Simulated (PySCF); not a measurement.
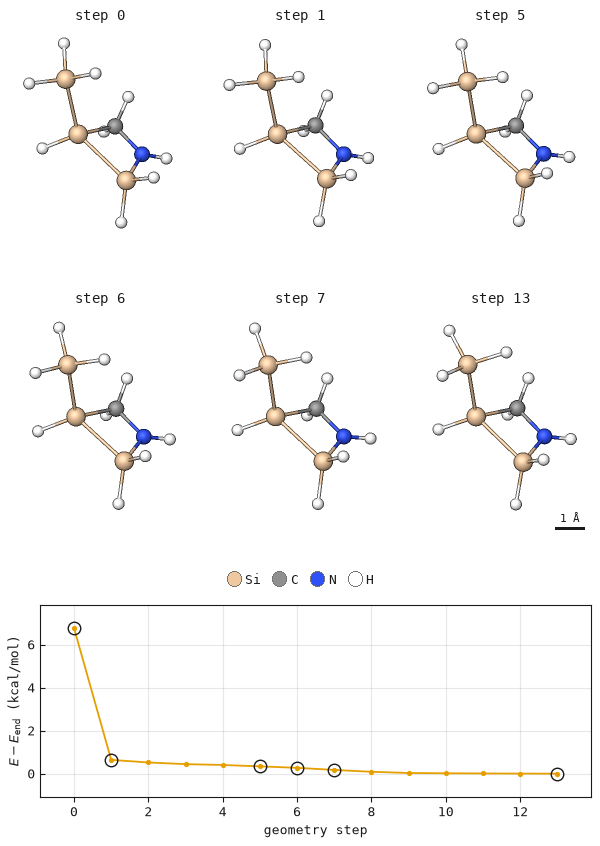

Frames of a relaxation of CH9NSi3, marked on the history of the run. A ball-and-stick model, seen from a free direction.

The start comes from GFN2-xTB. Its atoms were then displaced at random by about 0.01 Å.

Method: PBE0-D3(BJ)/def2-SVP geometry optimisation, gas phase in PySCF 2.14.0, density-fitted response routines. 

> Describe the path.

Over 13 geometry steps the energy falls by 6.77 kcal/mol. An H atom moves most after the best rigid fit: 0.72 Å. By element the largest moves are H 0.72 Å, Si 0.21 Å, N 0.10 Å, C 0.09 Å. Some distances before and after: H–Si 1.434 → 1.497 Å, C–N 1.412 → 1.459 Å, N–Si 1.707 → 1.743 Å, H–Si 1.465 → 1.496 Å. Bond angles that change, for instance: Si–Si–Si 127.7° → 117.1°, C–Si–H 107.2° → 114.8°, Si–Si–H 116.1° → 111.4°. Among other motions, torsion angles change about Si–Si by about 30°. From step 0 to 1: an H atom moves most (0.18 Å), energy −6.13 kcal/mol. From step 1 to 5: an H atom moves most (0.21 Å), energy −0.30 kcal/mol. From step 5 to 6: an H atom moves most (0.12 Å), energy −0.07 kcal/mol. From step 6 to 7: an H atom moves most (0.19 Å), energy −0.10 kcal/mol. From step 7 to 13: an H atom moves most (0.22 Å), energy −0.17 kcal/mol.

Cost: a run of the PBE0-D3(BJ)/def2-SVP geometry optimisation behind this (14 atoms in its input) needed 97 s of wall time on one thread of Arm Neoverse V1, with a peak memory of 0.49 GiB. The host was shared with other jobs, which can slow a run.
